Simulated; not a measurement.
**Zr3Cl: a trial structure relaxed**

Aim: relax Zr3Cl from this start, anti-AlF3 type (R-3c, No. 167), and see where it ends.

Method: DFT PBE, scalar-relativistic, plane waves, PAW.

## (1) The system as given

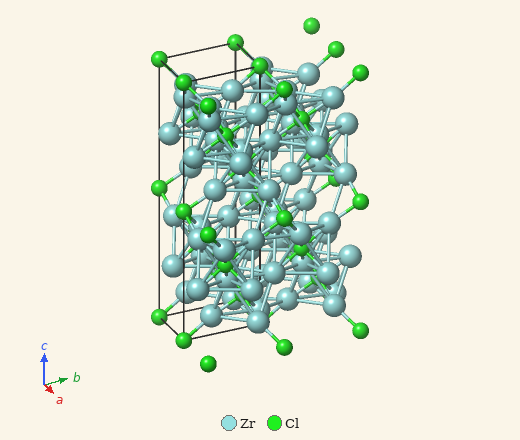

The starting structure, seen slightly off an axis (zirconium light teal, chlorine green). 2×2×1 cells are drawn. Atoms on the faces are drawn again on the opposite ones. The cell drawn here is the conventional one.

Coordinates:

```cif
data_structure
_symmetry_space_group_name_H-M 'R-3c:H'
_symmetry_Int_Tables_number 167
_cell_length_a 6.0726
_cell_length_b 6.0726
_cell_length_c 15.3292
_cell_angle_alpha 90.000
_cell_angle_beta 90.000
_cell_angle_gamma 120.000
_cell_volume 489.55
loop_
_atom_site_label
_atom_site_type_symbol
_atom_site_symmetry_multiplicity
_atom_site_Wyckoff_symbol
_atom_site_fract_x
_atom_site_fract_y
_atom_site_fract_z
_atom_site_occupancy
Zr1 Zr 18 e 0.09417 0.33333 0.08333 1
Cl1 Cl 6 b 0.33333 0.66667 0.16667 1
```

## (2) Quick check of gap, pressure and forces

Contents of input.yaml:

```yaml
crystal:
  lattice:
    - [3.0362889044, 1.7530022162, 5.1097215024]
    - [-3.0362889044, 1.7530022162, 5.1097215024]
    - [0.0, -3.5060044325, 5.1097215024]
  atoms:
    - { symbol: Zr, position: [0.1775, 0.3225, 0.75] }
    - { symbol: Zr, position: [0.75, 0.1775, 0.3225] }
    - { symbol: Zr, position: [0.3225, 0.75, 0.1775] }
    - { symbol: Zr, position: [0.8225, 0.6775, 0.25] }
    - { symbol: Zr, position: [0.25, 0.8225, 0.6775] }
    - { symbol: Zr, position: [0.6775, 0.25, 0.8225] }
    - { symbol: Cl, position: [0.5, 0.5, 0.5] }
    - { symbol: Cl, position: [0.0, 0.0, 0.0] }
basis:
  ecutwfc: 420
kpoints:
  mp_grid: { grid: [6, 6, 6] }
hamiltonian:
  xc: pbe
scf:
  occupations: { method: gaussian, width: 0.1 }
  lower_state_search: "off"
output:
  forces: true
  stress: true
  eigenvalues: true
```

Launch:

```console
> dft run input.yaml --threads 1 --pin off --max-ram 2560MiB --backend cpu --events-out ev --progress --plain --runs-dir out
```

Output, cut to the lines that bear on the results:

```text
[...]
SCF converged after 7 iterations
Free energy (F): -27255.026844 eV
[...]
E sigma→0 (E₀):  -27255.013957 eV
Entropy (-TS):   -0.025772 eV (-3.222 meV/atom)
Fermi energy:    13.813733 eV
[...]
--- Forces (eV/Å), atoms counted from 1 ---
  atom   1  Zr    -2.86266805     0.00000000     0.00000000
  atom   2  Zr     1.43133402    -2.47914325    -0.00000000
  atom   3  Zr     1.43133402     2.47914325     0.00000000
  atom   4  Zr     2.86266805    -0.00000000    -0.00000000
  atom   5  Zr    -1.43133402     2.47914325     0.00000000
  atom   6  Zr    -1.43133402    -2.47914325    -0.00000000
  atom   7  Cl     0.00000000    -0.00000000     0.00000000
  atom   8  Cl     0.00000000    -0.00000000    -0.00000000
[...]
--- Stress (GPa, compression-positive) ---
       36.390538       0.000000       0.000000
        0.000000      36.390538       0.000000
        0.000000       0.000000      36.086424
  P = ⅓ Tr σ = 36.2892 GPa (362.892 kbar)
--- Band table (eV; the first three rows and the last of 32) ---
[...]
```

It took 18 s on 1 thread of Arm Neoverse V1, shared host; peak memory 0.52 GiB.

Read-out: pressure 36.3 GPa, largest force 2.86 eV/Å, gap on this mesh none (metal). Stress or forces are large, so a loose relaxation on a coarse mesh comes first.

## (3) Rough relaxation on the coarse mesh

Edit input.yaml of step 2 so:

```diff
@@ -27 +27,6 @@
   eigenvalues: true
+relax:
+  adjacent_minimum: "off"
+  f_tol: 0.04
+  max_steps: 70
+  cell: { stress_tol: 0.4 }
```

Launch:

```console
> dft run input.yaml --threads 1 --pin off --max-ram 2560MiB --backend cpu --events-out ev --progress --plain --runs-dir out
```

Output:

```text
Warning: RAYON_NUM_THREADS=1 ignored (pool sized by the plan → 1); use --threads N
Engine: dft, aarch64-unknown-linux-gnu
Pseudopotentials: kind: paw
Pseudopotential: Zr, paw, valence charge 12, recommended cutoff 420 eV (normal), Zr.paw
Pseudopotential: Cl, paw, valence charge 7, recommended cutoff 420 eV (normal), Cl.paw
Functional definition: PBE
  parameter kappa = 0.804
  parameter beta = 0.06672455060314922
  exchange = pbe_x(kappa = kappa, mu = beta*pi^2/3)
  correlation = pbe_c(beta = beta)
Crystal: 8 atoms, lattice volume = 163.183 Å³
Basis set: ecut = 420 eV, 3209 PW (Γ), exchange–correlation on 90×90×90 points (8 copies of the dense FFT grid, shifted against one another)
Bands: 52, of which v1, the nominal top of the filled ones, is band 43 counted from 1 (42 counted from 0)
Symmetry: 12 space group operations
Space group: R-3c (ITA 167), of the structure as read, at distance tolerance 5.5e-5 Å
k-points: 32 of 216
Non-local potential: Zr, projectors of the file, l = 0: 3, l = 1: 2, l = 2: 2, l = 3: 2
Non-local potential: Cl, projectors of the file, l = 0: 2, l = 1: 2, l = 2: 2
PAW form: soft (Blöchl's): semilocal exchange-correlation on the pseudo side does not see the compensation charge
PAW one-centre angular grid: Zr, 590 points (default); XC on 64 Gauss nodes
PAW one-centre angular grid: Cl, 110 points (default); XC on 64 Gauss nodes
Initial density: superposition of atomic densities (neutral atoms: chi_scale 0, normalization atom), corrected by the library's trained network
Initial wavefunctions: pseudopotential atomic-orbital guess
Functional: x = pbe(κ = 0.804, μ = 0.2195149727645171), c = pbe(β = 0.06672455060314922)
SCF iter   1: F=—  HF=-27255.064044 eV  |F-HF|=—  |Δ(HF+E_count)|=         —  Δρ=8.80e-3  dr2=1.66e-1  ethr=1.77e-3  ⟨swp⟩=7.6  Hψ=7002  notcnv=0
preconditioner: auto → Kerker (q_TF=auto, 2.452 Å⁻¹)  [metal: Δε(μ)=0.056 eV  Ē_g=5.475 eV  σ=0.100 eV  W_gap=0.30  n_scr=50 (ndim 8)  ℏωp=16.9 eV  f_vac=0.000  D(μ)=4.76/eV (n_scr^D=26)]
SCF iter   2: F=—  HF=-27255.038111 eV  |F-HF|=—  |Δ(HF+E_count)|=   2.59e-2  Δρ=5.16e-3  dr2=6.10e-2  ethr=1.93e-4  ⟨swp⟩=1.5  Hψ=1980  notcnv=0
SCF iter   3: F=—  HF=-27255.027341 eV  |F-HF|=—  |Δ(HF+E_count)|=   1.08e-2  Δρ=9.91e-4  dr2=3.14e-3  ethr=7.09e-5  ⟨swp⟩=2.0  Hψ=2138  notcnv=0
SCF iter   4: F=—  HF=-27255.026733 eV  |F-HF|=—  |Δ(HF+E_count)|=   6.08e-4  Δρ=3.25e-4  dr2=3.93e-4  ethr=3.65e-6  ⟨swp⟩=2.0  Hψ=1926  notcnv=0
SCF iter   5: F=—  HF=-27255.026675 eV  |F-HF|=—  |Δ(HF+E_count)|=   5.80e-5  Δρ=1.19e-4  dr2=3.57e-5  ethr=4.57e-7  ⟨swp⟩=2.0  Hψ=2113  notcnv=0
SCF iter   6: F=—  HF=-27255.026843 eV  |F-HF|=—  |Δ(HF+E_count)|=   1.68e-4  Δρ=2.97e-5  dr2=1.62e-6  ethr=4.15e-8  ⟨swp⟩=2.0  Hψ=2030  notcnv=0  defer=9
SCF iter   7: F=-27255.026844 eV  HF=-27255.026844 eV  |F-HF|=2.50e-8  |Δ(HF+E_count)|=   7.20e-7  Δρ=6.15e-6  dr2=5.48e-8  ethr=1.16e-10  ⟨swp⟩=9.8  Hψ=7746  notcnv=0
SCF 1 converged in 7 iterations: F = -27255.026844 eV  dr2 = 5.48e-8
relax step   1: F+E_penalty+E_count = -27255.02684360 eV  Δ(F+E_penalty+E_count) = +0.000e0 eV  max|allowed force component| = 2.863e0 eV/Å  Δτ_max = 0.0000 Å  P = +36.289 GPa  Ω = 163.183 Å³  (7 SCF iters, dr2 threshold 1.00e-7 eV, accepted)
Crystal: 8 atoms, lattice volume = 187.265 Å³
Basis set: ecut = 420 eV, 3653 PW (Γ), exchange–correlation on 90×90×90 points (8 copies of the dense FFT grid, shifted against one another)
Initial density: handed on by an earlier stage of this run
Initial wavefunctions: those handed on with the density
iter 1 solved again at ethr=9.07e-4 eV; its pass at ethr=3.10e-3 eV (dr2=7.80e-1 eV) is discarded
SCF iter   1: F=—  HF=-27260.283653 eV  |F-HF|=—  |Δ(HF+E_count)|=         —  Δρ=1.38e-2  dr2=7.73e-1  ethr=9.07e-4  ⟨swp⟩=1.1  Hψ=9400  notcnv=0
preconditioner: auto → Kerker (q_TF=auto, 2.396 Å⁻¹)  [metal: Δε(μ)=0.029 eV  Ē_g=4.914 eV  σ=0.100 eV  W_gap=0.16  n_scr=52 (ndim 8)  ℏωp=15.8 eV  f_vac=0.000  D(μ)=9.56/eV (n_scr^D=76)]
SCF iter   2: F=—  HF=-27260.152119 eV  |F-HF|=—  |Δ(HF+E_count)|=   1.32e-1  Δρ=7.61e-3  dr2=2.66e-1  ethr=8.99e-4  ⟨swp⟩=1.6  Hψ=1821  notcnv=0
SCF iter   3: F=—  HF=-27260.082849 eV  |F-HF|=—  |Δ(HF+E_count)|=   6.93e-2  Δρ=1.43e-3  dr2=9.52e-3  ethr=3.09e-4  ⟨swp⟩=2.0  Hψ=2657  notcnv=0  defer=52
SCF iter   4: F=—  HF=-27260.080730 eV  |F-HF|=—  |Δ(HF+E_count)|=   2.12e-3  Δρ=4.53e-4  dr2=6.68e-4  ethr=1.11e-5  ⟨swp⟩=2.0  Hψ=2080  notcnv=0  defer=52
SCF iter   5: F=—  HF=-27260.080811 eV  |F-HF|=—  |Δ(HF+E_count)|=   8.11e-5  Δρ=1.38e-4  dr2=7.37e-5  ethr=7.77e-7  ⟨swp⟩=2.0  Hψ=2117  notcnv=0  defer=55
SCF iter   6: F=—  HF=-27260.080810 eV  |F-HF|=—  |Δ(HF+E_count)|=   9.49e-7  Δρ=3.99e-5  dr2=3.88e-6  ethr=8.57e-8  ⟨swp⟩=2.0  Hψ=1968  notcnv=0  defer=55
SCF iter   7: F=-27260.080811 eV  HF=-27260.080811 eV  |F-HF|=7.88e-8  |Δ(HF+E_count)|=   1.17e-6  Δρ=8.98e-6  dr2=1.50e-7  ethr=9.30e-10  ⟨swp⟩=11.8  Hψ=7031  notcnv=0
SCF 2 converged in 7 iterations: F = -27260.080811 eV  dr2 = 1.50e-7
relax step   2: F+E_penalty+E_count = -27260.08081141 eV  Δ(F+E_penalty+E_count) = -5.054e0 eV  max|allowed force component| = 1.834e0 eV/Å  Δτ_max = 0.1420 Å  P = +6.898 GPa  Ω = 187.265 Å³  energy of the carried Pulay correction = -5.617e-3 eV  (7 SCF iters, dr2 threshold 8.00e-7 eV, accepted)
Crystal: 8 atoms, lattice volume = 188.296 Å³
Basis set: ecut = 420 eV, 3677 PW (Γ), exchange–correlation on 90×90×90 points (8 copies of the dense FFT grid, shifted against one another)
iter 1 solved again at ethr=6.84e-4 eV; its pass at ethr=3.10e-3 eV (dr2=5.88e-1 eV) is discarded
SCF iter   1: F=—  HF=-27262.275004 eV  |F-HF|=—  |Δ(HF+E_count)|=         —  Δρ=1.37e-2  dr2=5.85e-1  ethr=6.84e-4  ⟨swp⟩=1.0  Hψ=8367  notcnv=0
preconditioner: auto → Kerker (q_TF=auto, 2.394 Å⁻¹)  [metal: Δε(μ)=0.020 eV  Ē_g=4.846 eV  σ=0.100 eV  W_gap=0.11  n_scr=52 (ndim 8)  ℏωp=15.8 eV  f_vac=0.000  D(μ)=6.79/eV (n_scr^D=58)]
SCF iter   2: F=—  HF=-27262.182171 eV  |F-HF|=—  |Δ(HF+E_count)|=   9.28e-2  Δρ=7.86e-3  dr2=2.15e-1  ethr=6.81e-4  ⟨swp⟩=1.0  Hψ=1664  notcnv=0
SCF iter   3: F=—  HF=-27262.128929 eV  |F-HF|=—  |Δ(HF+E_count)|=   5.32e-2  Δρ=1.19e-3  dr2=4.63e-3  ethr=2.50e-4  ⟨swp⟩=2.0  Hψ=2661  notcnv=0  defer=38
SCF iter   4: F=—  HF=-27262.128000 eV  |F-HF|=—  |Δ(HF+E_count)|=   9.29e-4  Δρ=3.55e-4  dr2=2.93e-4  ethr=5.38e-6  ⟨swp⟩=2.0  Hψ=2191  notcnv=0  defer=38
SCF iter   5: F=—  HF=-27262.128132 eV  |F-HF|=—  |Δ(HF+E_count)|=   1.31e-4  Δρ=8.05e-5  dr2=2.23e-5  ethr=3.41e-7  ⟨swp⟩=2.0  Hψ=2020  notcnv=0  defer=38
SCF iter   6: F=—  HF=-27262.128129 eV  |F-HF|=—  |Δ(HF+E_count)|=   2.42e-6  Δρ=2.60e-5  dr2=1.80e-6  ethr=2.60e-8  ⟨swp⟩=2.0  Hψ=1981  notcnv=0  defer=38
SCF iter   7: F=-27262.128129 eV  HF=-27262.128129 eV  |F-HF|=5.47e-9  |Δ(HF+E_count)|=  1.96e-10  Δρ=6.62e-6  dr2=8.50e-8  ethr=9.30e-10  ⟨swp⟩=11.0  Hψ=6592  notcnv=0
SCF 3 converged in 7 iterations: F = -27262.128129 eV  dr2 = 8.50e-8
relax step   3: F+E_penalty+E_count = -27262.12812937 eV  Δ(F+E_penalty+E_count) = -2.047e0 eV  max|allowed force component| = 1.370e0 eV/Å  Δτ_max = 0.1947 Å  P = -0.314 GPa  Ω = 188.296 Å³  energy of the carried Pulay correction = -5.840e-3 eV  (7 SCF iters, dr2 threshold 8.00e-7 eV, accepted)
[... 11 lines left out ...]
relax step   4: F+E_penalty+E_count = -27263.57418995 eV  Δ(F+E_penalty+E_count) = -1.446e0 eV  max|allowed force component| = 7.828e-1 eV/Å  Δτ_max = 0.1946 Å  P = -3.002 GPa  Ω = 182.894 Å³  energy of the carried Pulay correction = -4.655e-3 eV  (6 SCF iters, dr2 threshold 8.00e-7 eV, accepted)
[... 12 lines left out ...]
relax step   5: F+E_penalty+E_count = -27264.45782070 eV  Δ(F+E_penalty+E_count) = -8.836e-1 eV  max|allowed force component| = 2.630e-2 eV/Å  Δτ_max = 0.1936 Å  P = -0.628 GPa  Ω = 173.200 Å³  energy of the carried Pulay correction = -2.434e-3 eV  (7 SCF iters, dr2 threshold 8.00e-7 eV, accepted)
[... 10 lines left out ...]
relax step   6: F+E_penalty+E_count = -27264.47414536 eV  Δ(F+E_penalty+E_count) = -1.632e-2 eV  max|allowed force component| = 2.210e-1 eV/Å  Δτ_max = 0.0171 Å  P = -0.243 GPa  Ω = 172.491 Å³  energy of the carried Pulay correction = -2.266e-3 eV  (5 SCF iters, dr2 threshold 8.00e-7 eV, accepted)
[... 10 lines left out ...]
relax step   7: F+E_penalty+E_count = -27264.48747251 eV  Δ(F+E_penalty+E_count) = -1.333e-2 eV  max|allowed force component| = 1.949e-2 eV/Å  Δτ_max = 0.0253 Å  P = -0.832 GPa  Ω = 173.480 Å³  energy of the carried Pulay correction = -2.500e-3 eV  (5 SCF iters, dr2 threshold 8.00e-7 eV, accepted)
[... 9 lines left out ...]
relax step   8: F+E_penalty+E_count = -27264.49124566 eV  Δ(F+E_penalty+E_count) = -3.773e-3 eV  max|allowed force component| = 8.005e-3 eV/Å  Δτ_max = 0.0009 Å  P = -0.190 GPa  Ω = 172.405 Å³  energy of the carried Pulay correction = -2.246e-3 eV  (4 SCF iters, dr2 threshold 8.00e-7 eV, accepted)
Initial wavefunctions: pseudopotential atomic-orbital guess (no wavefunctions were taken with the density)
iter 1 solved again at ethr=3.79e-7 eV; its pass at ethr=3.10e-3 eV (dr2=3.26e-4 eV) is discarded
SCF iter   1: F=—  HF=-27264.494155 eV  |F-HF|=—  |Δ(HF+E_count)|=         —  Δρ=1.46e-4  dr2=3.96e-6  ethr=3.79e-7  ⟨swp⟩=3.1  Hψ=10805  notcnv=0
preconditioner: auto → Kerker (q_TF=auto, 2.430 Å⁻¹)  [metal: Δε(μ)=0.007 eV  Ē_g=4.917 eV  σ=0.100 eV  W_gap=0.04  n_scr=46 (ndim 8)  ℏωp=16.5 eV  f_vac=0.000  D(μ)=8.93/eV (n_scr^D=70)]
SCF iter   2: F=—  HF=-27264.494218 eV  |F-HF|=—  |Δ(HF+E_count)|=   6.26e-5  Δρ=7.72e-5  dr2=1.10e-6  ethr=4.61e-9  ⟨swp⟩=2.4  Hψ=2939  notcnv=0
SCF iter   3: F=—  HF=-27264.494227 eV  |F-HF|=—  |Δ(HF+E_count)|=   9.08e-6  Δρ=3.11e-6  dr2=5.22e-9  ethr=5.95e-12  ⟨swp⟩=6.0  Hψ=8147  notcnv=0
SCF iter   4: F=-27264.494227 eV  HF=-27264.494227 eV  |F-HF|=9.82e-11  |Δ(HF+E_count)|=   5.03e-9  Δρ=5.08e-7  dr2=5.10e-10  ethr=5.95e-12  ⟨swp⟩=4.0  Hψ=4875  notcnv=0
SCF 9 converged in 4 iterations: F = -27264.494227 eV  dr2 = 5.10e-10
relax step   9: F+E_penalty+E_count = -27264.49422661 eV  Δ(F+E_penalty+E_count) = -2.981e-3 eV  max|allowed force component| = 8.481e-3 eV/Å  Δτ_max = 0.0000 Å  P = -0.193 GPa  Ω = 172.405 Å³  stress off target by 2.21e-1 GPa  SCF on the basis re-selected at this cell (its energy is not comparable with the rows above)  (4 SCF iters)
basis re-selected at this cell: Δ(F+E_penalty+E_count) = -2.981e-3 eV, ΔP = -0.003 GPa vs the last step (what re-selecting the basis moved, of the pressure what is left beyond the Pulay correction that the steps carried, after the strain that the cell walked since its last selection, with what the two solves' SCF thresholds leave and, on support functions, any second-order correction that the steps lacked; it is no measure of the basis error at this ecutwfc). This SCF's stress stands 2.21e-1 GPa from its target on what of the cell is left free (relax.cell.stress_tol is 4.00e-1 GPa) and its largest allowed force component is 8.48e-3 eV/Å (relax.f_tol is 4.00e-2 eV/Å): within both
SCF converged after 4 iterations
Free energy (F): -27264.494227 eV
Harris-Foulkes:  -27264.494227 eV  (|F-HF|=9.82e-11)
Internal energy: -27264.449572 eV  (E = F + TS)
E sigma→0 (E₀):  -27264.471899 eV
Entropy (-TS):   -0.044654 eV (-5.582 meV/atom)
Fermi energy:    13.445162 eV
--- Per-component energies (eV) ---
  E_band       = -616.595570
  E_kinetic    = 2327.384521
  E_local      = -4326.220144  (includes V_loc(G=0)·N_el)
  E_nonlocal   = 537.606891
  E_hartree    = 1356.858878
  E_xc         = -1185.664081
  E_vxc        = -1392.264501  (∫ρ·V_xc dr)
  E_paw        = -19043.430032  (= ΣΔE_a)
  E_vpaw       = -476.820938  (= ΣTr[D̂ρ^β])
  E_aug_tail   = 0.000322  (compensation charges beyond the density's cutoff)
  E_ewald      = -6930.985928
  E_smearing   = -0.044654  (= −TS)
  E_closure    = -0.000000  (closes the sum)
  Σ components = -27264.494227   (vs F -27264.494227, Δ=0.00e0)
--- Forces (eV/Å), atoms counted from 1 ---
  atom   1  Zr     0.00848125     0.00000000     0.00000000
  atom   2  Zr    -0.00424063     0.00734498     0.00000000
  atom   3  Zr    -0.00424063    -0.00734498    -0.00000000
  atom   4  Zr    -0.00848125    -0.00000000     0.00000000
  atom   5  Zr     0.00424063    -0.00734498    -0.00000000
  atom   6  Zr     0.00424063     0.00734498     0.00000000
  atom   7  Cl     0.00000000     0.00000000     0.00000000
  atom   8  Cl    -0.00000000    -0.00000000     0.00000000
  max |Σ_I F_I| component: 1.04e-17 eV/Å
--- Stress (GPa, compression-positive) ---
       -0.220594      -0.000000      -0.000000
       -0.000000      -0.220594      -0.000000
       -0.000000      -0.000000      -0.137745
  P = ⅓ Tr σ = -0.1930 GPa (-1.930 kbar)
--- Band table (eV; the first three rows and the last of 32) ---
  k-point 0: bands = ["-35.7133", "-35.6508", "-35.6280", "-35.6280", "-35.6224", "-35.6224", "-14.3309", "-14.0546", "-14.0546", "-13.8882", "-13.8863", "-13.8521", "-13.8492", "-13.8492", "-13.7986", "-13.7479", "-13.7479", "-13.5294", "-13.5294", "-13.4653", "-13.4653", "-13.4433", "-13.4289", "-13.4289", "-5.9825", "-5.3524", "4.8877", "4.8877", "4.9842", "5.6956", "5.8355", "5.8355", "9.3295", "11.7753", "11.7753", "11.8996", "12.2186", "12.5046", "12.5046", "12.7904", "12.9353", "13.2354", "13.2354", "13.3190", "13.7894", "13.7894", "13.9259", "13.9259", "14.4026", "14.7162", "14.7162", "15.2775"]
  k-point 1: bands = ["-35.7077", "-35.6503", "-35.6316", "-35.6293", "-35.6236", "-35.6227", "-14.3222", "-14.0922", "-14.0401", "-13.9194", "-13.9088", "-13.8320", "-13.8189", "-13.7945", "-13.7693", "-13.7479", "-13.7301", "-13.5389", "-13.5266", "-13.4877", "-13.4848", "-13.4622", "-13.4446", "-13.4347", "-5.9344", "-5.3944", "4.9144", "4.9384", "5.0553", "5.6477", "5.7507", "5.7536", "9.6020", "11.5183", "11.6624", "12.0974", "12.1197", "12.1727", "12.5144", "12.6794", "12.9874", "13.1121", "13.1733", "13.4404", "13.8344", "13.8536", "13.9241", "14.1409", "14.2672", "14.6764", "14.7131", "15.3665"]
  k-point 2: bands = ["-35.6926", "-35.6558", "-35.6348", "-35.6309", "-35.6265", "-35.6248", "-14.2865", "-14.1552", "-14.0069", "-13.9415", "-13.8817", "-13.8529", "-13.8346", "-13.7592", "-13.7151", "-13.7003", "-13.6612", "-13.5748", "-13.5450", "-13.5416", "-13.5114", "-13.4941", "-13.4517", "-13.4506", "-5.8114", "-5.5061", "5.0240", "5.0794", "5.2213", "5.5189", "5.5335", "5.5622", "10.2484", "11.3595", "11.5027", "11.7961", "11.9611", "12.0113", "12.1340", "12.3875", "12.8201", "12.8678", "13.2876", "13.6204", "13.9275", "14.0562", "14.2067", "14.5672", "14.6956", "14.8309", "14.9898", "15.3019"]
  k-point 31: bands = ["-35.6822", "-35.6822", "-35.6252", "-35.6252", "-35.6252", "-35.6252", "-14.1317", "-14.1317", "-13.9501", "-13.9501", "-13.9501", "-13.9501", "-13.8341", "-13.8341", "-13.6432", "-13.6432", "-13.6377", "-13.6377", "-13.6377", "-13.6377", "-13.4522", "-13.4522", "-13.4522", "-13.4522", "-5.6602", "-5.6602", "5.2684", "5.2684", "5.3273", "5.3273", "5.3273", "5.3273", "10.9914", "10.9914", "11.9225", "11.9225", "12.0866", "12.0866", "12.0866", "12.0866", "12.9293", "12.9293", "13.6321", "13.6321", "13.6321", "13.6321", "14.8933", "14.8933", "14.8933", "14.8933", "15.1559", "15.1559"]
--- Relaxed structure (8 steps of the walk, 8 accepted, 1 SCFs on fresh bases) ---
  F+E_penalty+E_count = -27264.49422661 eV   max|allowed force component| = 8.481e-3 eV/Å   (the final SCF, on the basis selected at the relaxed cell)
  cell:  # Å, volume = 172.4050 Å³
    - [2.974769665062973, 1.7174840668828957, 5.624093976088297]
    - [-2.974769665062973, 1.7174840668828957, 5.624093976088297]
    - [-2.1327713105052524e-33, -3.434968133820825, 5.62409397607149]
  atoms:
    - { symbol: Zr, position: [0.05960716864893306, 0.4403928313510672, 0.75] }
    - { symbol: Zr, position: [0.7499999999999999, 0.059607168648932896, 0.44039283135106705] }
    - { symbol: Zr, position: [0.44039283135106716, 0.75, 0.059607168648932896] }
    - { symbol: Zr, position: [0.9403928313510671, 0.559607168648933, 0.25000000000000006] }
    - { symbol: Zr, position: [0.2500000000000002, 0.9403928313510672, 0.559607168648933] }
    - { symbol: Zr, position: [0.5596071686489329, 0.25, 0.9403928313510671] }
    - { symbol: Cl, position: [0.5, 0.5, 0.5000000000000001] }
    - { symbol: Cl, position: [1.5101029002843264e-18, 5.102750912073726e-19, -2.0203779915018784e-18] }
```

It took 2.8 min on 1 thread of Arm Neoverse V1, shared host; peak memory 0.56 GiB.

Step by step:

```
step  energy from step 1 (eV/cell)  largest force component (eV/Å)  pressure (GPa)  volume (Å³)
   1                        0.0000                          2.8627           36.29       163.18
   2                       -5.0540                          1.8343            6.90       187.27
   3                       -7.1013                          1.3700           -0.31       188.30
   4                       -8.5473                          0.7828           -3.00       182.89
   5                       -9.4310                          0.0263           -0.63       173.20
   6                       -9.4473                          0.2210           -0.24       172.49
   7                       -9.4606                          0.0195           -0.83       173.48
   8                       -9.4644                          0.0080           -0.19       172.41
   9                       -9.4674                          0.0085           -0.19       172.41
```

Step 1 is the start. Step 9 repeats the geometry before it on a plane-wave basis chosen anew for that cell, so its energy need not be comparable with the rows above.

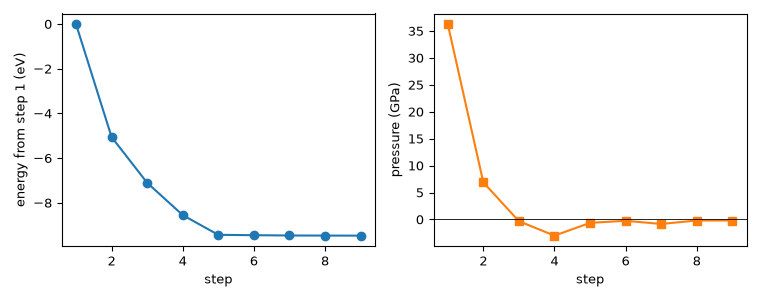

Energy and pressure along the relaxation.

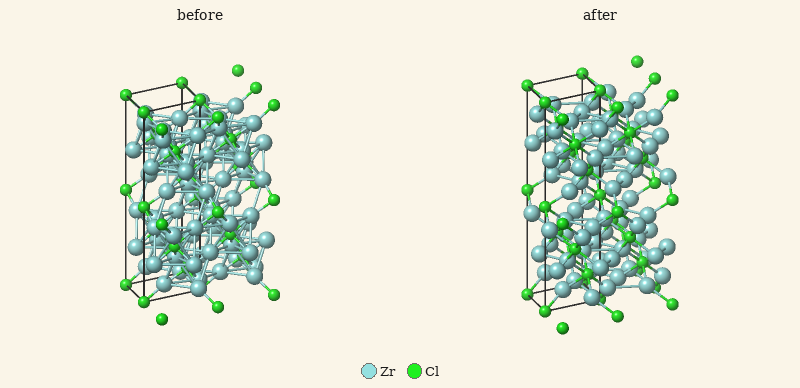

Before and after, at one scale.

Lengths and angles in the start's conventional setting:

|  | before | after | change |
| --- | --- | --- | --- |
| a (Å) | 6.073 | 5.950 | -2.0 % |
| b (Å) | 6.073 | 5.950 | -2.0 % |
| c (Å) | 15.329 | 16.872 | +10.1 % |
| volume (Å³/atom) | 20.40 | 21.55 | +5.7 % |
| shortest distance (Å) | 2.213 | 2.492 | +12.6 % |
| space group (0.01 Å) | R-3c | R-3c | same |

The run keeps the 12 symmetry operations of the start, so it could not have lowered the symmetry.

(Continued in part 2 of 2.)
